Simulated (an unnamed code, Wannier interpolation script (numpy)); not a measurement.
# 2H NiSe2 monolayer: spin Hall conductivity from Wannier functions

Wanted: a Wannier model of 2H NiSe2 monolayer with spin–orbit coupling and its spin Hall conductivity.

Method: PBE, plane waves, spinors with spin–orbit coupling; Wannier interpolation on the unnamed code's states.

**1. The structure**

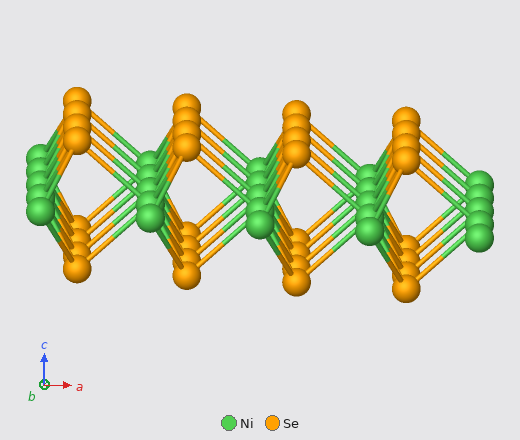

The cell as given, nearly edge on (nickel green, selenium orange). 4×4×1 cells are drawn. Bonds to atoms that aren't drawn are left out. Some periodic images of atoms are drawn too.

The cell holds 3 atoms: 1 Ni and 2 Se. Cell: a = 3.109 Å, b = 3.109 Å, c = 16.160 Å, α = 90.0°, β = 90.0°, γ = 120.0°. own sheet built from covalent radii, 13 A of vacuum; start for a relaxation. Vacuum lies along c.

 

**2. Coarse relaxation**

The built sheet is only a guess, so atoms and in-plane cell are relaxed first, cheaply: no spin–orbit coupling and a coarse mesh. The height of the cell is held.

Input file input.yaml:

```yaml
crystal:
  lattice:
    - [3.10856, 0.0, 0.0]
    - [-1.55428, 2.692092, 0.0]
    - [0.0, 0.0, 16.16]
  atoms:
    - { symbol: Ni, position: [0.0, 0.0, 0.5] }
    - { symbol: Se, position: [0.33333333, 0.66666667, 0.59777989] }
    - { symbol: Se, position: [0.33333333, 0.66666667, 0.40222011] }
kpoints:
  mp_grid: { grid: [6, 6, 1] }
scf:
  occupations: { method: fermi_dirac, width: 0.05 }
  max_iter: 100
hamiltonian:
  xc: pbe
relax:
  adjacent_minimum: "off"
  f_tol: 0.05
  max_steps: 40
  cell: { fix: [c, alpha, beta] }
```

Run with:

```console
$ dft run input.yaml --threads 4 --pin off --max-ram 10240MiB --backend cpu --events-out ev --progress --plain --runs-dir out
```

Numbers of over 12 decimals in the logs are rounded to 6 here.

The log of the run:

```text
Engine: dft, aarch64-unknown-linux-gnu
Pseudopotentials: kind: paw
Pseudopotential: Ni, paw, valence charge 18, recommended cutoff 420 eV (normal), Ni.paw
Pseudopotential: Se, paw, valence charge 16, recommended cutoff 420 eV (normal), Se.paw
Functional definition: PBE
  parameter kappa = 0.804
  parameter beta = 0.066725
  exchange = pbe_x(kappa = kappa, mu = beta*pi^2/3)
[...]
F+E_penalty+E_count = -16778.12093825 eV   max|allowed force component| = 9.776e-3 eV/Å   (the final SCF, on the basis selected at the relaxed cell)
  cell:  # Å, volume = 175.8336 Å³
    - [3.544582, 0, 0]
    - [-1.772291, 3.069698, 0]
    - [0, 0, 16.16]
  atoms:
    - { symbol: Ni, position: [3.7007434429898756e-17, 3.289549685743081e-17, 0.500000] }
    - { symbol: Se, position: [0.333333, 0.666667, 0.579557] }
    - { symbol: Se, position: [0.333333, 0.666667, 0.420443] }
[key lines of the parts left out:]
SCF converged after 10 iterations
Free energy (F): -16778.120938 eV
Fermi energy:    0.816013 eV
P = ⅓ Tr σ = -0.0154 GPa (-0.154 kbar)
```

Run time: 12 s. Hardware: 4 threads of Arm Neoverse V2, shared host; peak memory 0.45 GiB; 41 s of CPU time.

Relaxation path:

| step | energy less that of the first step (eV) | largest force component (eV/Å) | pressure (GPa) | volume (Å³) |
| --- | --- | --- | --- | --- |
| 1 | 0.0000 | 0.1790 | 2.56 | 135.24 |
| 2 | -0.2309 | 0.4255 | 0.38 | 148.74 |
| 3 | -0.3584 | 0.0635 | 0.06 | 162.90 |
| 4 | -0.3616 | 0.0153 | 0.04 | 165.64 |
| 5 | -0.3617 | 0.0048 | 0.00 | 165.92 |
| 6* | -0.3741 | 0.0016 | 0.16 | 165.92 |
| 7 | -0.3766 | 0.0232 | 0.03 | 168.35 |
| 8 | -0.3784 | 0.0377 | -0.02 | 171.12 |
| 9 | -0.3643 | 0.3075 | 0.14 | 184.17 |
| 10 | -0.3792 | 0.0349 | -0.02 | 172.54 |
| 11 | -0.3774 | 0.1040 | 0.09 | 180.07 |
| 12 | -0.3801 | 0.0278 | -0.03 | 174.78 |
| 13 | -0.3797 | 0.0681 | 0.14 | 176.91 |
| 14 | -0.3803 | 0.0094 | -0.01 | 175.83 |
| 15* | -0.3807 | 0.0098 | -0.02 | 175.83 |

Relaxation steps marked * repeat the geometry before them on a plane-wave basis chosen anew for their cell, so energy and pressure can jump there. Relaxation steps 9, 11, 13 were tried and not accepted.

The run keeps the 12 symmetry operations that it works with, so distortions that break them were not tested.

```
cell as run  before  after   change
      a (Å)   3.109  3.545  +14.0 %
      b (Å)   3.109  3.545  +14.0 %
```

The atoms that moved most (Å, along periodic axes as changes of fractional coordinates times the final cell, across vacuum about the mean position):

```csv
atom,dx,dy,dz,length
Se2,0.000,0.000,-0.294,0.294
Se3,0.000,0.000,0.294,0.294
```

The relaxed structure:

```xyz
3
Lattice="3.5446 0.0000 0.0000 -1.7723 3.0697 0.0000 0.0000 0.0000 16.1600" Properties=species:S:1:pos:R:3
Ni    0.0000    0.0000    8.0800
Se    0.0000    2.0465    9.3656
Se    0.0000    2.0465    6.7944
```

**3. Relaxation**

A finer mesh and a tighter force limit carry the relaxation on; a new start also renews the basis for the changed cell.

Input file input.yaml:

```yaml
crystal:
  lattice:
    - [3.5445817519, 0.0, 0.0]
    - [-1.772290876, 3.0696978429, 0.0]
    - [0.0, 0.0, 16.16]
  atoms:
    - { symbol: Ni, position: [0.0, 0.0, 0.5] }
    - { symbol: Se, position: [0.3333333333, 0.6666666667, 0.5795574469] }
    - { symbol: Se, position: [0.3333333333, 0.6666666667, 0.4204425531] }
kpoints:
  mp_grid: { grid: [8, 8, 1] }
scf:
  occupations: { method: fermi_dirac, width: 0.05 }
  max_iter: 100
hamiltonian:
  xc: pbe
relax:
  adjacent_minimum: "off"
  f_tol: 0.01
  max_steps: 60
  cell: { fix: [c, alpha, beta] }
```

The log of the run:

```text
[...]
Crystal: 3 atoms, lattice volume = 175.834 Å³
Basis set: ecut = 420 eV, 3421 PW (Γ), exchange–correlation on 48×48×240 points (8 copies of the dense FFT grid, shifted against one another)
Bands: 30, of which v1, the nominal top of the filled ones, is band 25 counted from 1 (24 counted from 0)
Symmetry: 12 space group operations
[...]
k-points: 10 of 64 (time reversal used)
[...]
P = ⅓ Tr σ = -0.0009 GPa (-0.009 kbar)
--- Relaxed structure (3 steps of the walk, 3 accepted, 1 SCFs on fresh bases) ---
[...]
cell:  # Å, volume = 172.8941 Å³
    - [3.514828, 2.8625167956205344e-11, 0.0]
    - [-1.757414, 3.043931, 0.0]
    - [0.0, 0.0, 16.16]
  atoms:
    - { symbol: Ni, position: [0.0, -2.878355989888597e-17, 0.500000] }
    - { symbol: Se, position: [0.333333, 0.666667, 0.580687] }
    - { symbol: Se, position: [0.333333, 0.666667, 0.419313] }
[key lines of the parts left out:]
SCF converged after 7 iterations
Free energy (F): -16778.132734 eV
Fermi energy:    0.819173 eV
```

Wall time 3.8 s (4 threads); peak memory 0.45 GiB.

Step by step:

```csv
step,energy less that of the first step (eV),largest force component (eV/Å),pressure (GPa),volume (Å³)
1,0.0000,0.0462,-0.09,175.83
2,-0.0016,0.0308,-0.05,174.75
3,-0.0027,0.0037,0.00,172.89
4*,-0.0025,0.0037,0.00,172.89
```

Relaxation steps marked * repeat the geometry before them on a plane-wave basis chosen anew for their cell, so energy and pressure can jump there.

Forces are held to the 12 operations that the run works with; a distortion that breaks them can't arise in this run.

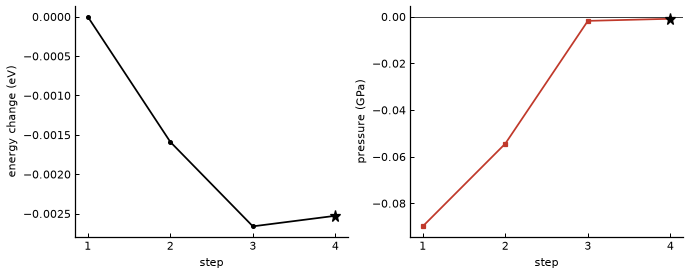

Energy and pressure along the relaxation. Stars mark steps on a basis chosen anew.

```csv
cell as run,before,after,change
a (Å),3.545,3.515,-0.8 %
b (Å),3.545,3.515,-0.8 %
```

The atoms that moved most (Å, along periodic axes as changes of fractional coordinates times the final cell, across vacuum about the mean position):

```csv
atom,dx,dy,dz,length
Se2,0.000,0.000,0.018,0.018
Se3,0.000,0.000,-0.018,0.018
```

The relaxed structure:

```xyz
3
Lattice="3.5148 0.0000 0.0000 -1.7574 3.0439 0.0000 0.0000 0.0000 16.1600" Properties=species:S:1:pos:R:3
Ni    0.0000    0.0000    8.0800
Se    0.0000    2.0293    9.3839
Se    0.0000    2.0293    6.7761
```

**4. Self-consistent run**

Without spin–orbit coupling the spin Hall conductivity of a non-magnetic crystal vanishes, so the run uses two-component states. It also sets the energy scale for the windows of the Wannier step. A path through the zone is solved too, as a test for the model.

Input file input.yaml:

```yaml
crystal:
  lattice:
    - [3.5148284144, 0.0, 0.0]
    - [-1.7574142072, 3.0439306968, 0.0]
    - [0.0, 0.0, 16.16]
  atoms:
    - { symbol: Ni, position: [0.0, 0.0, 0.5] }
    - { symbol: Se, position: [0.3333333333, 0.6666666667, 0.5806872044] }
    - { symbol: Se, position: [0.3333333333, 0.6666666667, 0.4193127956] }
kpoints:
  mp_grid: { grid: [7, 7, 1] }
  band_path:
    path:
      - [0.0, 0.0, 0.0]
      - [0.5, 0.0, 0.0]
      - [0.3333333333, 0.3333333333, 0.0]
      - [0.0, 0.0, 0.0]
    npoints: 15
scf:
  occupations: { method: fermi_dirac, width: 0.05 }
  n_extra_bands: 8
  max_iter: 120
  mixing: { preconditioner: kerker_dos }
hamiltonian:
  xc: pbe
magnetization:
  noncollinear: true
  spin_orbit: true
output:
  write_bands: true
  eigenvalues: true
checkpoint:
  write: ck
```

The log of the run:

```text
[...]
non-collinear run that drives no moment, with spin-orbit: no starting moment large enough to seed its density (crystal.atoms[].spin), no starting occupations that ask for one, no magnetisation constraint and no magnetic field, so the semilocal B_xc is pinned to zero
Crystal: 3 atoms, lattice volume = 172.894 Å³
Basis set: ecut = 420 eV, 3349 PW (Γ)
Bands: 58, of which v1, the nominal top of the filled ones, is band 50 counted from 1 (49 counted from 0)
Symmetry: 12 space group operations + 12 with time reversal
[...]
k-points: 8 of 49 (time reversal used)
Projection manifold: j_resolved (fully-relativistic pseudo-atomic orbitals)
[...]
spin=Noncollinear: DOS-adaptive Kerker preconditioning applied to the charge; magnetization (m_x, m_y, m_z) channels mix plain (no charge-response kernel on spin).
SCF iter   1: F=—  HF=-16780.642750 eV  |F-HF|=—  |Δ(HF+E_count)|=         —  Δρ=9.24e-2  dr2=1.58e1  dr2_m=0.00e0 (ungated)  ethr=3.10e-3  |M|=0.00e0 ∫|m|=0.00e0 μB  |m|>n=0.0e0 m-floor=0.0e0 τ_xc=0.0e0  β_m=0.30  ⟨swp⟩=14.6  Hψ=2427  notcnv=0
[...]
SCF iter  19: F=-16778.778562 eV  HF=-16778.778561 eV  |F-HF|=1.84e-7  |Δ(HF+E_count)|=   3.91e-6  Δρ=9.78e-7  dr2=2.65e-9  dr2_m=0.00e0 (ungated)  ethr=7.54e-11  |M|=0.00e0 ∫|m|=0.00e0 μB  |m|>n=0.0e0 m-floor=0.0e0 τ_xc=0.0e0  ⟨swp⟩=4.5  Hψ=1364  notcnv=0
SCF 1 converged in 19 iterations: F = -16778.778562 eV  dr2 = 2.65e-9
[...]
NSCF: frozen V_eff on 46 k-points
SCF converged after 19 iterations
an eigenvalue changed by more than its tolerance at an iteration that met the thresholds in force, so the SCF went on 1 time: the last check found none over its tolerance
Magnetization: |M| = 0.0000 μB,  M = (+0.0000, +0.0000, +0.0000) μB
Absolute magnetization: 0.0000 μB (∫|m|)
  site 0: m = (+0.0000, +0.0000, +0.0000) μB, |m| = 0.0000 μB  (R = 0.99 Å)
  site 1: m = (+0.0000, +0.0000, +0.0000) μB, |m| = 0.0000 μB  (R = 0.99 Å)
  site 2: m = (+0.0000, +0.0000, +0.0000) μB, |m| = 0.0000 μB  (R = 0.99 Å)
Free energy (F): -16778.778562 eV
[...]
Internal energy: -16778.756025 eV  (E = F + TS)
E sigma→0 (E₀):  -16778.767293 eV
Entropy (-TS):   -0.022537 eV (-7.512 meV/atom)
Fermi energy:    0.850391 eV
[...]
--- Band table (eV; the first three rows and the last of 8) ---
  k-point 0: bands = [... 46 lower, 1.3671, 1.3671, 1.4712, 1.4712, 1.5521, 1.5521, 1.8741, 1.8741, ... 4 higher]
  k-point 1: bands = [... 46 lower, 0.5470, 0.5470, 0.8999, 0.8999, 1.0105, 1.0105, 1.7471, 1.7471, ... 4 higher]
  k-point 2: bands = [... 46 lower, -0.2545, -0.2545, 0.1683, 0.1683, 1.2700, 1.2700, 1.7601, 1.7601, ... 4 higher]
  k-point 7: bands = [... 46 lower, -1.2012, -1.1034, -0.2887, -0.1342, 0.7700, 0.8036, 2.1727, 2.1935, ... 4 higher]
```

It took 23 s on 4 threads; peak memory 1.1 GiB.

Read from the output:

* Fermi energy: 0.8504 eV

The run, held to time reversal, converged; its Fermi energy lies at 0.85 eV on this program's zero.

**5. Topological invariants**

The run restarts from the converged density, follows the filled states over planes of the zone, and reads parities where the symmetry of the state allows it.

input.yaml, the sections that differ from step 4:

```yaml
kpoints:
  mp_grid: { grid: [7, 7, 1] }
checkpoint:
  read: ck
output:
  topological_invariants: true
# crystal, scf, hamiltonian, magnetization: as in step 4
```

The log of the run:

```text
[...]
Crystal: 3 atoms, lattice volume = 172.894 Å³
Basis set: ecut = 420 eV, 3349 PW (Γ)
Bands: 58, of which v1, the nominal top of the filled ones, is band 50 counted from 1 (49 counted from 0)
Symmetry: 12 space group operations + 12 with time reversal
[...]
k-points: 8 of 49 (time reversal used)
[...]
smallest direct gap kept (no minimum is searched for): 0.0036 eV, known to 4.1e-4 eV, at k = (0.0586, 0.0592, 0.0000) in reciprocal vectors
  plane       ν
  k3 = 0      –   in a cell that reaches it, or an image of one, bands 50 and 51 are not found separated: smallest gap kept 0.0036 eV, known to 4.9e-4 eV, at k = (0.1177, 0.9408, 0.0000) in reciprocal vectors
[key lines of the parts left out:]
Converged-ψ floor refinement (derivative, response, wavefunction or occupation consumer): ⟨swp⟩=5.8  Hψ=2962  notcnv=0
SCF converged after 3 iterations
Magnetization: |M| = 0.0000 μB,  M = (+0.0000, +0.0000, +0.0000) μB
Free energy (F): -16778.778562 eV
Fermi energy:    0.850385 eV
```

Run time: 32 s. Hardware: 4 threads; peak memory 1.9 GiB.

Planes of the zone:

```csv
normal,place,result
b3,centre,bands touch or are unresolved
```

The lowest 50 bands and the next ones touch, or come too close for this mesh to tell, so no index of the whole zone is read.

**6. The Wannier set**

The dense sums are done on a tight-binding model made from this coarse mesh. The frozen window covers the Fermi energy, where the model has to be best; the outer window reaches high to give the trial orbitals states to project on.

Trial orbitals: Ni 4s, Ni 3d, Se 4s and Se 4p (28 spinor functions). The windows are counted from the Fermi energy of the run before: outer to 10.1 eV above it, frozen to 3.0 eV.

Edit input.yaml of step 5 so:

```diff
@@ -24,2 +24,10 @@
 output:
-  topological_invariants: true
+  wannier:
+    kmesh: [5, 5, 1]
+    projections:
+      - { species: Ni, l: s, shell: 4 }
+      - { species: Ni, l: d, shell: 3 }
+      - { species: Se, l: s, shell: 4 }
+      - { species: Se, l: p, shell: 4 }
+    seedname: w
+    disentanglement: { window: [-14.94, 10.91], frozen_window: [-14.94, 3.85] }
```

The log of the run:

```text
[...]
Crystal: 3 atoms, lattice volume = 172.894 Å³
Basis set: ecut = 420 eV, 3349 PW (Γ)
Bands: 58, of which v1, the nominal top of the filled ones, is band 50 counted from 1 (49 counted from 0)
Symmetry: 12 space group operations + 12 with time reversal
[...]
k-points: 8 of 49 (time reversal used)
Projection manifold: j_resolved (fully-relativistic pseudo-atomic orbitals)
[...]
SCF iter   3: F=-16778.778562 eV  HF=-16778.778561 eV  |F-HF|=1.20e-7  |Δ(HF+E_count)|=   2.16e-8  Δρ=6.89e-7  dr2=9.63e-10  dr2_m=0.00e0 (ungated)  ethr=3.30e-12  |M|=0.00e0 ∫|m|=0.00e0 μB  |m|>n=0.0e0 m-floor=0.0e0 τ_xc=0.0e0  ⟨swp⟩=1.8  Hψ=1069  notcnv=0
SCF 1 converged in 3 iterations: F = -16778.778562 eV  dr2 = 9.63e-10
[...]
WARN: eigensolver did not converge (k=0): 4 band(s) unlocked after 20 sweeps at ethr=2.28e-12 eV (storage-precision floor; scheduled 1.00e-12 eV) (lowest unlocked band 54, counted from 0; max residual 7.88e-4 eV among the unlocked bands, 7.88e-4 eV over every band; other slots of this pass that fall short are told together in one closing line; warning suppressed until the next SCF loop or pass starts)
WARN: eigensolver did not converge in 7 slots of this pass, the one above among them; of largest residual over every band (k=6): 4 band(s) unlocked (lowest unlocked band 54, counted from 0; max residual 1.64e-2 eV among the unlocked bands, 1.64e-2 eV over every band); of lowest unlocked band (k=0): band 54
the Wannier pass solved 8 of the 25 points of its mesh, and has the states at the others by symmetry: states obtained by the crystal's operations at points that were solved too leave a residual of 5.59e-13 eV (read by the count's bands and the next), within 1.11e-5 eV
[...]
SCF converged after 3 iterations
Magnetization: |M| = 0.0000 μB,  M = (+0.0000, +0.0000, +0.0000) μB
Absolute magnetization: 0.0000 μB (∫|m|)
  site 0: m = (+0.0000, +0.0000, +0.0000) μB, |m| = 0.0000 μB  (R = 0.99 Å)
  site 1: m = (+0.0000, +0.0000, +0.0000) μB, |m| = 0.0000 μB  (R = 0.99 Å)
  site 2: m = (+0.0000, +0.0000, +0.0000) μB, |m| = 0.0000 μB  (R = 0.99 Å)
Free energy (F): -16778.778562 eV
[...]
Internal energy: -16778.756025 eV  (E = F + TS)
E sigma→0 (E₀):  -16778.767293 eV
Entropy (-TS):   -0.022537 eV (-7.512 meV/atom)
Fermi energy:    0.850385 eV
[...]
--- Band table (eV; the first three rows and the last of 8) ---
  k-point 0: bands = [... 46 lower, 1.3671, 1.3671, 1.4712, 1.4712, 1.5521, 1.5521, 1.8741, 1.8741, ... 4 higher]
  k-point 1: bands = [... 46 lower, 0.5470, 0.5470, 0.8999, 0.8999, 1.0105, 1.0105, 1.7471, 1.7471, ... 4 higher]
  k-point 2: bands = [... 46 lower, -0.2545, -0.2545, 0.1683, 0.1683, 1.2700, 1.2700, 1.7601, 1.7601, ... 4 higher]
  k-point 7: bands = [... 46 lower, -1.2013, -1.1035, -0.2887, -0.1342, 0.7700, 0.8036, 2.1727, 2.1935, ... 4 higher]
```

Run time: 16 s. Hardware: 4 threads; peak memory 1 GiB; 60 s of CPU time.

The run warns that some states missed the solver's threshold; the test on the path below shows whether that reached the model.

The run wrote the overlaps, projections and energies for the next step.

(Continued in part 2 of 2.)

[Logs and program files are shortened in this print: banners, set-up blocks, solver, clock and traceback lines can be left out without a mark of their own.]

[Logs are printed without paths, hosts, clocks, repeated set-up lines and the standing remarks that a program may print on its own settings, such as how far it seeks lower states.]

[Hosts, paths, dates, database ids (printed as entryN), source tags and the programs' standing remarks are cut or masked in the printed files.]

[Where a cell is said to come from a database of computed structures, the database is the Materials Project.]

[Lattice constants of own cells that a recipe calls measured were typed without a cited source.]
